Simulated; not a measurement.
# AlRu3: one candidate structure

Where does AlRu3 go from the start given, Li3N type (P6/mmm, No. 191)?

Computed with an electronic-structure code (DFT PBE, scalar-relativistic, plane waves, PAW, unless a step's input says otherwise).

### Step 1. Starting point

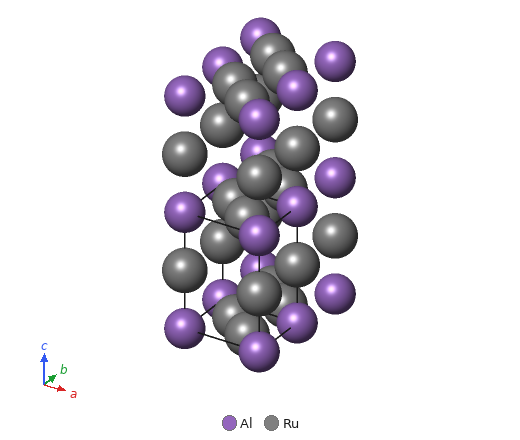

The starting structure, seen slightly off an axis (aluminium purple, ruthenium grey). 1×2×2 cells are drawn. Atoms on the faces are drawn again on the opposite ones.

As a file:

```
CELL_PARAMETERS angstrom
3.95289 0.00000 0.00000
-1.97645 3.42331 0.00000
0.00000 0.00000 4.17187
ATOMIC_POSITIONS crystal
Al 0.00000 0.00000 0.00000
Ru 0.00000 0.00000 0.50000
Ru 0.33333 0.66667 0.00000
Ru 0.66667 0.33333 0.00000
```

### Step 2. A first look at the start

input.yaml reads:

```yaml
crystal:
  lattice:
    - [3.9528946842, 0.0, 0.0]
    - [-1.9764473421, 3.423307215, 0.0]
    - [0.0, 0.0, 4.171870143]
  atoms:
    - { symbol: Al, position: [0.0, 0.0, 0.0] }
    - { symbol: Ru, position: [0.0, 0.0, 0.5] }
    - { symbol: Ru, position: [0.3333333333, 0.6666666667, 0.0] }
    - { symbol: Ru, position: [0.6666666667, 0.3333333333, 0.0] }
basis:
  ecutwfc: 420
kpoints:
  mp_grid: { grid: [6, 6, 4] }
hamiltonian:
  xc: pbe
scf:
  occupations: { method: gaussian, width: 0.1 }
  lower_state_search: "off"
output:
  forces: true
  stress: true
  eigenvalues: true
```

Launch:

```bash
dft run input.yaml --threads 1 --pin off --max-ram 2560MiB --backend cpu --events-out ev --progress --plain --runs-dir out
```

Standard output, shortened:

```text
Warning: RAYON_NUM_THREADS=1 ignored (pool sized by the plan → 1); use --threads N
[...]
Pseudopotentials: kind: paw
Pseudopotential: Al, paw, valence charge 3, recommended cutoff 420 eV (normal), Al.paw
Pseudopotential: Ru, paw, valence charge 16, recommended cutoff 420 eV (normal), Ru.paw
Functional definition: PBE
[...]
Crystal: 4 atoms, lattice volume = 56.454 Å³
Basis set: ecut = 420 eV, 1105 PW (Γ), exchange–correlation on 54×54×60 points (8 copies of the dense FFT grid, shifted against one another)
Bands: 31, of which v1, the nominal top of the filled ones, is band 26 counted from 1 (25 counted from 0)
Symmetry: 24 space group operations
Space group: P6/mmm (ITA 191), of the structure as read, at distance tolerance 3.8e-5 Å
k-points: 21 of 144
[...]
SCF iter   1: F=—  HF=-18166.010588 eV  |F-HF|=—  |Δ(HF+E_count)|=         —  Δρ=2.76e-2  dr2=5.06e-1  ethr=1.77e-3  ⟨swp⟩=5.7  Hψ=2657  notcnv=0
[...]
SCF iter   8: F=-18165.950909 eV  HF=-18165.950909 eV  |F-HF|=1.03e-9  |Δ(HF+E_count)|=   1.02e-8  Δρ=3.78e-6  dr2=6.77e-9  ethr=1.96e-10  ⟨swp⟩=7.5  Hψ=2488  notcnv=0
[...]
SCF converged after 8 iterations
Free energy (F): -18165.950909 eV
[...]
E sigma→0 (E₀):  -18165.940689 eV
Entropy (-TS):   -0.020439 eV (-5.110 meV/atom)
Fermi energy:    18.589769 eV
[...]
--- Forces (eV/Å), atoms counted from 1 ---
  atom   1  Al    -0.00000000    -0.00000000     0.00000000
  atom   2  Ru     0.00000000     0.00000000     0.00000000
  atom   3  Ru    -0.00000000    -0.00000000     0.00000000
  atom   4  Ru     0.00000000    -0.00000000     0.00000000
[...]
--- Stress (GPa, compression-positive) ---
       77.896619       0.000000       0.000000
        0.000000      77.896619       0.000000
        0.000000       0.000000      43.031586
  P = ⅓ Tr σ = 66.2749 GPa (662.749 kbar)
--- Band table (eV; the first three rows and the last of 21) ---
[...]
```

Wall time 2.3 s (1 thread of Arm Neoverse V1, shared host); peak memory 0.32 GiB.

Read-out: pressure 66.3 GPa, largest force 0.00 eV/Å, gap on this mesh none (metal). Stress or forces are large, so a loose relaxation on a coarse mesh comes first.

### Step 3. Coarse relaxation

Changes to input.yaml since step 2:

```diff
@@ -23 +23,6 @@
   eigenvalues: true
+relax:
+  adjacent_minimum: "off"
+  f_tol: 0.04
+  max_steps: 70
+  cell: { stress_tol: 0.4 }
```

Launch:

```bash
dft run input.yaml --threads 1 --pin off --max-ram 2560MiB --backend cpu --events-out ev --progress --plain --runs-dir out
```

Standard output:

```text
Warning: RAYON_NUM_THREADS=1 ignored (pool sized by the plan → 1); use --threads N
Engine: dft, aarch64-unknown-linux-gnu
[... 4 set-up lines as earlier in the session ...]
  parameter kappa = 0.804
  parameter beta = 0.06672455060314922
  exchange = pbe_x(kappa = kappa, mu = beta*pi^2/3)
  correlation = pbe_c(beta = beta)
Crystal: 4 atoms, lattice volume = 56.454 Å³
Basis set: ecut = 420 eV, 1105 PW (Γ), exchange–correlation on 54×54×60 points (8 copies of the dense FFT grid, shifted against one another)
Bands: 31, of which v1, the nominal top of the filled ones, is band 26 counted from 1 (25 counted from 0)
[... 2 set-up lines as earlier in the session ...]
k-points: 21 of 144
Non-local potential: Al, projectors of the file, l = 0: 2, l = 1: 2, l = 2: 1
Non-local potential: Ru, projectors of the file, l = 0: 3, l = 1: 2, l = 2: 2, l = 3: 1
PAW form: soft (Blöchl's): semilocal exchange-correlation on the pseudo side does not see the compensation charge
PAW one-centre angular grid: Al, 110 points (default); XC on 64 Gauss nodes
PAW one-centre angular grid: Ru, 590 points (default); XC on 64 Gauss nodes
Initial density: superposition of atomic densities (neutral atoms: chi_scale 0, normalization atom), corrected by the library's trained network
Initial wavefunctions: pseudopotential atomic-orbital guess
Functional: x = pbe(κ = 0.804, μ = 0.2195149727645171), c = pbe(β = 0.06672455060314922)
SCF iter   1: F=—  HF=-18166.010588 eV  |F-HF|=—  |Δ(HF+E_count)|=         —  Δρ=2.76e-2  dr2=5.06e-1  ethr=1.77e-3  ⟨swp⟩=5.7  Hψ=2657  notcnv=0
preconditioner: auto → Kerker (q_TF=auto, 2.682 Å⁻¹)  [metal: Δε(μ)=0.081 eV  Ē_g=5.643 eV  σ=0.100 eV  W_gap=0.41  n_scr=20 (ndim 8)  ℏωp=25.7 eV  f_vac=0.000  D(μ)=4.04/eV (n_scr^D=52)]
SCF iter   2: F=—  HF=-18165.962293 eV  |F-HF|=—  |Δ(HF+E_count)|=   4.83e-2  Δρ=9.70e-3  dr2=8.05e-2  ethr=9.93e-4  ⟨swp⟩=1.1  Hψ=821  notcnv=0  defer=3
SCF iter   3: F=—  HF=-18165.951753 eV  |F-HF|=—  |Δ(HF+E_count)|=   1.05e-2  Δρ=2.29e-3  dr2=5.12e-3  ethr=1.58e-4  ⟨swp⟩=1.1  Hψ=640  notcnv=0  defer=3
SCF iter   4: F=—  HF=-18165.951021 eV  |F-HF|=—  |Δ(HF+E_count)|=   7.32e-4  Δρ=4.52e-4  dr2=2.36e-4  ethr=1.00e-5  ⟨swp⟩=2.1  Hψ=886  notcnv=0  defer=3
SCF iter   5: F=—  HF=-18165.950982 eV  |F-HF|=—  |Δ(HF+E_count)|=   3.89e-5  Δρ=1.50e-4  dr2=2.15e-5  ethr=4.63e-7  ⟨swp⟩=2.3  Hψ=950  notcnv=0  defer=3
SCF iter   6: F=—  HF=-18165.950909 eV  |F-HF|=—  |Δ(HF+E_count)|=   7.33e-5  Δρ=5.51e-5  dr2=2.00e-6  ethr=4.22e-8  ⟨swp⟩=2.0  Hψ=922  notcnv=0  defer=3
SCF iter   7: F=—  HF=-18165.950909 eV  |F-HF|=—  |Δ(HF+E_count)|=   1.40e-7  Δρ=1.99e-5  dr2=2.58e-7  ethr=3.92e-9  ⟨swp⟩=2.1  Hψ=932  notcnv=0  defer=3
SCF iter   8: F=-18165.950909 eV  HF=-18165.950909 eV  |F-HF|=1.01e-9  |Δ(HF+E_count)|=   1.01e-8  Δρ=3.78e-6  dr2=6.77e-9  ethr=1.96e-10  ⟨swp⟩=7.5  Hψ=2485  notcnv=0
SCF 1 converged in 8 iterations: F = -18165.950909 eV  dr2 = 6.77e-9
relax step   1: F+E_penalty+E_count = -18165.95090870 eV  Δ(F+E_penalty+E_count) = +0.000e0 eV  max|allowed force component| = 4.626e-18 eV/Å  Δτ_max = 0.0000 Å  P = +66.275 GPa  Ω = 56.454 Å³  (8 SCF iters, dr2 threshold 1.00e-7 eV, accepted)
Crystal: 4 atoms, lattice volume = 64.377 Å³
Basis set: ecut = 420 eV, 1203 PW (Γ), exchange–correlation on 54×54×60 points (8 copies of the dense FFT grid, shifted against one another)
Initial density: handed on by an earlier stage of this run
Initial wavefunctions: those handed on with the density
iter 1 solved again at ethr=6.47e-4 eV; its pass at ethr=3.10e-3 eV (dr2=3.30e-1 eV) is discarded
SCF iter   1: F=—  HF=-18168.206504 eV  |F-HF|=—  |Δ(HF+E_count)|=         —  Δρ=1.75e-2  dr2=3.29e-1  ethr=6.47e-4  ⟨swp⟩=1.0  Hψ=3604  notcnv=0
preconditioner: auto → Kerker (q_TF=auto, 2.624 Å⁻¹)  [metal: Δε(μ)=0.025 eV  Ē_g=4.788 eV  σ=0.100 eV  W_gap=0.14  n_scr=20 (ndim 8)  ℏωp=24.0 eV  f_vac=0.000  D(μ)=5.87/eV (n_scr^D=70)]
SCF iter   2: F=—  HF=-18168.153439 eV  |F-HF|=—  |Δ(HF+E_count)|=   5.31e-2  Δρ=8.73e-3  dr2=9.51e-2  ethr=6.45e-4  ⟨swp⟩=1.9  Hψ=677  notcnv=0
SCF iter   3: F=—  HF=-18168.132220 eV  |F-HF|=—  |Δ(HF+E_count)|=   2.12e-2  Δρ=1.96e-3  dr2=5.44e-3  ethr=1.86e-4  ⟨swp⟩=2.0  Hψ=1025  notcnv=0
SCF iter   4: F=—  HF=-18168.130673 eV  |F-HF|=—  |Δ(HF+E_count)|=   1.55e-3  Δρ=6.51e-4  dr2=5.40e-4  ethr=1.07e-5  ⟨swp⟩=2.3  Hψ=1072  notcnv=0  defer=1
SCF iter   5: F=—  HF=-18168.130552 eV  |F-HF|=—  |Δ(HF+E_count)|=   1.20e-4  Δρ=2.50e-4  dr2=6.47e-5  ethr=1.06e-6  ⟨swp⟩=2.0  Hψ=895  notcnv=0  defer=1
SCF iter   6: F=—  HF=-18168.130557 eV  |F-HF|=—  |Δ(HF+E_count)|=   4.87e-6  Δρ=9.10e-5  dr2=6.92e-6  ethr=1.27e-7  ⟨swp⟩=2.0  Hψ=924  notcnv=0  defer=1
SCF iter   7: F=-18168.130558 eV  HF=-18168.130558 eV  |F-HF|=7.57e-8  |Δ(HF+E_count)|=   8.15e-7  Δρ=2.24e-5  dr2=3.09e-7  ethr=7.84e-10  ⟨swp⟩=5.3  Hψ=3020  notcnv=0
SCF 2 converged in 7 iterations: F = -18168.130558 eV  dr2 = 3.09e-7
relax step   2: F+E_penalty+E_count = -18168.13055785 eV  Δ(F+E_penalty+E_count) = -2.180e0 eV  max|allowed force component| = 7.401e-17 eV/Å  Δτ_max = 0.0000 Å  P = +24.034 GPa  Ω = 64.377 Å³  energy of the carried Pulay correction = -4.109e-3 eV  (7 SCF iters, dr2 threshold 4.00e-7 eV, accepted)
Crystal: 4 atoms, lattice volume = 70.069 Å³
Basis set: ecut = 420 eV, 1389 PW (Γ), exchange–correlation on 54×54×60 points (8 copies of the dense FFT grid, shifted against one another)
iter 1 solved again at ethr=2.07e-4 eV; its pass at ethr=3.10e-3 eV (dr2=1.05e-1 eV) is discarded
SCF iter   1: F=—  HF=-18168.680462 eV  |F-HF|=—  |Δ(HF+E_count)|=         —  Δρ=1.04e-2  dr2=1.07e-1  ethr=2.07e-4  ⟨swp⟩=2.0  Hψ=3063  notcnv=0
preconditioner: auto → Kerker (q_TF=auto, 2.588 Å⁻¹)  [metal: Δε(μ)=0.024 eV  Ē_g=4.331 eV  σ=0.100 eV  W_gap=0.13  n_scr=20 (ndim 8)  ℏωp=23.1 eV  f_vac=0.000  D(μ)=6.73/eV (n_scr^D=82)]
SCF iter   2: F=—  HF=-18168.657396 eV  |F-HF|=—  |Δ(HF+E_count)|=   2.31e-2  Δρ=5.16e-3  dr2=3.14e-2  ethr=2.07e-4  ⟨swp⟩=1.0  Hψ=652  notcnv=0
SCF iter   3: F=—  HF=-18168.649213 eV  |F-HF|=—  |Δ(HF+E_count)|=   8.18e-3  Δρ=1.19e-3  dr2=1.86e-3  ethr=6.16e-5  ⟨swp⟩=2.0  Hψ=892  notcnv=0
SCF iter   4: F=—  HF=-18168.648681 eV  |F-HF|=—  |Δ(HF+E_count)|=   5.32e-4  Δρ=4.08e-4  dr2=2.19e-4  ethr=3.65e-6  ⟨swp⟩=2.0  Hψ=915  notcnv=0
SCF iter   5: F=—  HF=-18168.648693 eV  |F-HF|=—  |Δ(HF+E_count)|=   1.19e-5  Δρ=1.75e-4  dr2=3.71e-5  ethr=4.29e-7  ⟨swp⟩=2.1  Hψ=882  notcnv=0
SCF iter   6: F=—  HF=-18168.648690 eV  |F-HF|=—  |Δ(HF+E_count)|=   2.60e-6  Δρ=6.07e-5  dr2=3.62e-6  ethr=7.27e-8  ⟨swp⟩=2.1  Hψ=921  notcnv=0
SCF iter   7: F=-18168.648690 eV  HF=-18168.648690 eV  |F-HF|=2.14e-8  |Δ(HF+E_count)|=   2.61e-7  Δρ=1.92e-5  dr2=2.83e-7  ethr=7.84e-10  ⟨swp⟩=3.5  Hψ=2628  notcnv=0
SCF 3 converged in 7 iterations: F = -18168.648690 eV  dr2 = 2.83e-7
relax step   3: F+E_penalty+E_count = -18168.64869037 eV  Δ(F+E_penalty+E_count) = -5.181e-1 eV  max|allowed force component| = 1.295e-16 eV/Å  Δτ_max = 0.0000 Å  P = +6.484 GPa  Ω = 70.069 Å³  energy of the carried Pulay correction = -6.706e-3 eV  (7 SCF iters, dr2 threshold 4.00e-7 eV, accepted)
[... 12 lines left out ...]
relax step   4: F+E_penalty+E_count = -18168.70252486 eV  Δ(F+E_penalty+E_count) = -5.383e-2 eV  max|allowed force component| = 2.776e-17 eV/Å  Δτ_max = 0.0000 Å  P = -0.542 GPa  Ω = 73.168 Å³  energy of the carried Pulay correction = -8.026e-3 eV  (7 SCF iters, dr2 threshold 4.00e-7 eV, accepted)
[... 12 lines left out ...]
relax step   5: F+E_penalty+E_count = -18168.70316546 eV  Δ(F+E_penalty+E_count) = -6.406e-4 eV  max|allowed force component| = 2.776e-17 eV/Å  Δτ_max = 0.0000 Å  P = -0.029 GPa  Ω = 72.938 Å³  energy of the carried Pulay correction = -7.924e-3 eV  (6 SCF iters, dr2 threshold 4.00e-7 eV, accepted)
[... 11 lines left out ...]
relax step   6: F+E_penalty+E_count = -18168.73139312 eV  Δ(F+E_penalty+E_count) = -2.823e-2 eV  max|allowed force component| = 3.701e-17 eV/Å  Δτ_max = 0.0000 Å  P = +0.782 GPa  Ω = 72.938 Å³  stress off target by 9.18e-1 GPa  SCF on the basis re-selected at this cell (its energy is not comparable with the rows above)  (6 SCF iters)
[... 12 lines left out ...]
relax step   7: F+E_penalty+E_count = -18168.73240344 eV  Δ(F+E_penalty+E_count) = -1.010e-3 eV  max|allowed force component| = 1.850e-17 eV/Å  Δτ_max = 0.0000 Å  P = +0.063 GPa  Ω = 73.352 Å³  energy of the carried Pulay correction = -1.362e-4 eV  (6 SCF iters, dr2 threshold 4.00e-7 eV, accepted)
iter 1 solved again at ethr=2.39e-7 eV; its pass at ethr=3.10e-3 eV (dr2=1.22e-4 eV) is discarded
SCF iter   1: F=—  HF=-18168.732593 eV  |F-HF|=—  |Δ(HF+E_count)|=         —  Δρ=1.35e-5  dr2=5.37e-8  ethr=2.39e-7  ⟨swp⟩=3.6  Hψ=4285  notcnv=0
eigensolver tolerance schedule: the retry pair's looser diagonalisation over-reported the residual by 2269.54 of it (diagonalisation noise at 0.21 of the residual, at the tolerance the schedule requests for it); recorded, not acted on — ethr = c·dr2/N_el stays at c = 1.0e-1
preconditioner: auto → Kerker (q_TF=auto, 2.568 Å⁻¹)  [metal: Δε(μ)=0.034 eV  Ē_g=4.116 eV  σ=0.100 eV  W_gap=0.19  n_scr=20 (ndim 8)  ℏωp=22.5 eV  f_vac=0.000  D(μ)=6.86/eV (n_scr^D=82)]
SCF iter   2: F=—  HF=-18168.732523 eV  |F-HF|=—  |Δ(HF+E_count)|=   6.98e-5  Δρ=7.09e-6  dr2=1.42e-8  ethr=1.05e-10  ⟨swp⟩=3.0  Hψ=1416  notcnv=0
SCF iter   3: F=—  HF=-18168.732523 eV  |F-HF|=—  |Δ(HF+E_count)|=   1.10e-8  Δρ=2.25e-6  dr2=2.59e-9  ethr=2.79e-11  ⟨swp⟩=1.0  Hψ=651  notcnv=0
iter 4 did not close the SCF: its close was put off for the readings that it lacked (scf_convergence_deferred on its scf_iter line)
SCF iter   4: F=-18168.732523 eV  HF=-18168.732523 eV  |F-HF|=1.35e-10  |Δ(HF+E_count)|=   1.10e-9  Δρ=6.11e-7  dr2=6.32e-10  ethr=5.08e-12  ⟨swp⟩=1.2  Hψ=656  notcnv=0
iter 5 did not close the SCF: its close was put off for the readings that it lacked (scf_convergence_deferred on its scf_iter line)
SCF iter   5: F=-18168.732523 eV  HF=-18168.732523 eV  |F-HF|=5.46e-11  |Δ(HF+E_count)|=  2.91e-11  Δρ=3.76e-7  dr2=1.21e-10  ethr=1.24e-12  ⟨swp⟩=2.1  Hψ=801  notcnv=0
SCF iter   6: F=-18168.732523 eV  HF=-18168.732523 eV  |F-HF|=7.28e-12  |Δ(HF+E_count)|=    0.00e0  Δρ=6.75e-8  dr2=1.63e-12  ethr=1.00e-12  ⟨swp⟩=2.2  Hψ=1971  notcnv=0
SCF 8 converged in 6 iterations: F = -18168.732523 eV  dr2 = 1.63e-12
relax step   8: F+E_penalty+E_count = -18168.73252325 eV  Δ(F+E_penalty+E_count) = -1.198e-4 eV  max|allowed force component| = 3.701e-17 eV/Å  Δτ_max = 0.0000 Å  P = +0.059 GPa  Ω = 73.352 Å³  stress off target by 8.74e-2 GPa  SCF on the basis re-selected at this cell (its energy is not comparable with the rows above)  (6 SCF iters)
basis re-selected at this cell: Δ(F+E_penalty+E_count) = -1.198e-4 eV, ΔP = -0.005 GPa vs the last step (what re-selecting the basis moved, of the pressure what is left beyond the Pulay correction that the steps carried, after the strain that the cell walked since its last selection, with what the two solves' SCF thresholds leave and, on support functions, any second-order correction that the steps lacked; it is no measure of the basis error at this ecutwfc). This SCF's stress stands 8.74e-2 GPa from its target on what of the cell is left free (relax.cell.stress_tol is 4.00e-1 GPa) and its largest allowed force component is 3.70e-17 eV/Å (relax.f_tol is 4.00e-2 eV/Å): within both
SCF converged after 6 iterations
Free energy (F): -18168.732523 eV
Harris-Foulkes:  -18168.732523 eV  (|F-HF|=7.28e-12)
Internal energy: -18168.698202 eV  (E = F + TS)
E sigma→0 (E₀):  -18168.715363 eV
Entropy (-TS):   -0.034321 eV (-8.580 meV/atom)
Fermi energy:    13.202695 eV
--- Per-component energies (eV) ---
  E_band       = -592.591542
  E_kinetic    = 1567.098869
  E_local      = -5888.481625  (includes V_loc(G=0)·N_el)
  E_nonlocal   = 1049.593683
  E_hartree    = 2046.767633
  E_xc         = -606.642489
  E_vxc        = -739.779108  (∫ρ·V_xc dr)
  E_paw        = -10853.906322  (= ΣΔE_a)
  E_vpaw       = -674.558152  (= ΣTr[D̂ρ^β])
  E_aug_tail   = -0.000486  (compensation charges beyond the density's cutoff)
  E_ewald      = -5483.127465
  E_smearing   = -0.034321  (= −TS)
  E_closure    = -0.000000  (closes the sum)
  Σ components = -18168.732523   (vs F -18168.732523, Δ=0.00e0)
--- Forces (eV/Å), atoms counted from 1 ---
  atom   1  Al     0.00000000     0.00000000     0.00000000
  atom   2  Ru     0.00000000     0.00000000     0.00000000
  atom   3  Ru     0.00000000     0.00000000    -0.00000000
  atom   4  Ru     0.00000000    -0.00000000     0.00000000
  max |Σ_I F_I| component: 3.70e-17 eV/Å
--- Stress (GPa, compression-positive) ---
        0.044544      -0.000000       0.000000
       -0.000000       0.044544       0.000000
        0.000000       0.000000       0.087381
  P = ⅓ Tr σ = 0.0588 GPa (0.588 kbar)
--- Band table (eV; the first three rows and the last of 21) ---
  k-point 0: bands = ["-59.5500", "-59.3438", "-58.6017", "-29.8909", "-29.8909", "-29.4152", "-29.2346", "-29.1858", "-29.1858", "-28.7254", "-28.6059", "-28.6059", "5.0802", "9.4739", "9.4739", "9.8242", "10.7460", "10.7460", "11.0070", "11.0070", "11.2340", "11.2340", "11.4733", "12.4673", "12.4673", "13.0754", "13.6104", "13.8812", "13.8812", "18.9996", "20.0768"]
  k-point 1: bands = ["-59.5500", "-59.3438", "-58.6014", "-29.8909", "-29.8909", "-29.4143", "-29.2349", "-29.1853", "-29.1853", "-28.7310", "-28.6064", "-28.6064", "5.4339", "9.2000", "9.2000", "9.9747", "10.4693", "10.4693", "11.0583", "11.0583", "11.0914", "11.8106", "11.8106", "12.5559", "12.8266", "12.8266", "13.2233", "13.6088", "13.6088", "19.6535", "19.9055"]
  k-point 2: bands = ["-59.5500", "-59.3438", "-58.6011", "-29.8909", "-29.8909", "-29.4134", "-29.2351", "-29.1849", "-29.1849", "-28.7366", "-28.6069", "-28.6069", "5.8939", "9.0006", "9.0006", "9.6559", "10.2781", "10.2781", "11.0734", "11.0734", "11.3489", "11.5478", "12.6218", "12.6218", "13.0299", "13.0299", "13.1459", "13.1459", "13.3818", "19.1928", "19.7217"]
  k-point 20: bands = ["-59.4476", "-59.4476", "-58.6010", "-29.9869", "-29.5400", "-29.5400", "-29.3256", "-29.3256", "-29.0850", "-28.7346", "-28.6075", "-28.6075", "6.9857", "8.6868", "9.3570", "9.3570", "10.5108", "10.5108", "10.9143", "10.9143", "11.5083", "11.6972", "12.4075", "12.4075", "12.5229", "12.5229", "13.7141", "14.8810", "15.2158", "15.2158", "15.6645"]
--- Relaxed structure (6 steps of the walk, 6 accepted, 2 SCFs on fresh bases) ---
  F+E_penalty+E_count = -18168.73252325 eV   max|allowed force component| = 3.701e-17 eV/Å   (the final SCF, on the basis selected at the relaxed cell)
  cell:  # Å, volume = 73.3520 Å³
    - [4.3257314839387, 0.0, 0.0]
    - [-2.16286574196935, 3.7461933550410715, 0.0]
    - [0.0, 0.0, 4.526499183839685]
  atoms:
    - { symbol: Al, position: [1.5097481133999875e-34, -3.428303351560827e-35, 0.0] }
    - { symbol: Ru, position: [-1.4984763573842937e-34, 2.0804234013745186e-35, 0.49999999999999994] }
    - { symbol: Ru, position: [0.33333333333333326, 0.6666666666666666, 0.0] }
    - { symbol: Ru, position: [0.6666666666666667, 0.33333333333333326, 0.0] }
```

Wall time 22 s (1 thread of Arm Neoverse V1, shared host); peak memory 0.35 GiB.

The steps of the relaxation:

```
step  E - E(step 1) (eV/cell)  largest force component (eV/Å)  pressure (GPa)  volume (Å³)
   1                   0.0000                          0.0000           66.27        56.45
   2                  -2.1796                          0.0000           24.03        64.38
   3                  -2.6978                          0.0000            6.48        70.07
   4                  -2.7516                          0.0000           -0.54        73.17
   5                  -2.7523                          0.0000           -0.03        72.94
   6                  -2.7805                          0.0000            0.78        72.94
   7                  -2.7815                          0.0000            0.06        73.35
   8                  -2.7816                          0.0000            0.06        73.35
```

Step 1 is the start. Steps 6, 8 each repeat the geometry before them on a plane-wave basis chosen anew, so the energy can jump there without any move.

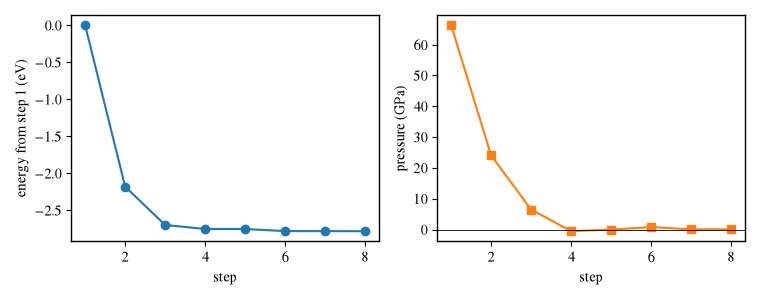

Energy and pressure along the relaxation.

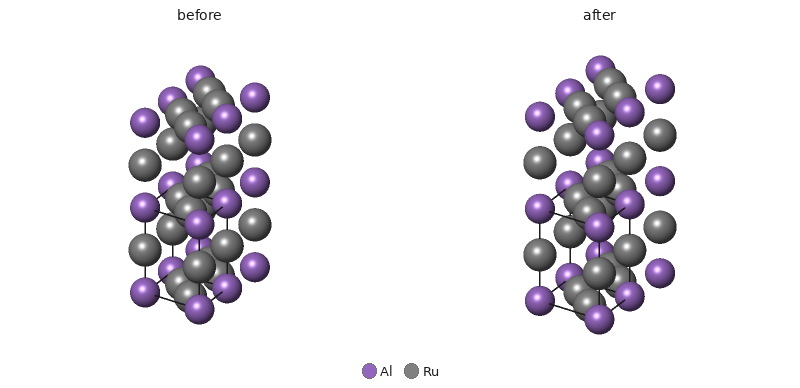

Before and after, at one scale.

|  | before | after | change |
| --- | --- | --- | --- |
| a (Å) | 3.953 | 4.326 | +9.4 % |
| b (Å) | 3.953 | 4.326 | +9.4 % |
| c (Å) | 4.172 | 4.526 | +8.5 % |
| volume (Å³/atom) | 14.11 | 18.34 | +29.9 % |
| shortest distance (Å) | 2.086 | 2.263 | +8.5 % |
| space group (0.01 Å) | P6/mmm | P6/mmm | same |

The run keeps the 24 symmetry operations of the start, so it could not have lowered the symmetry.

[end of part 1 of 2]
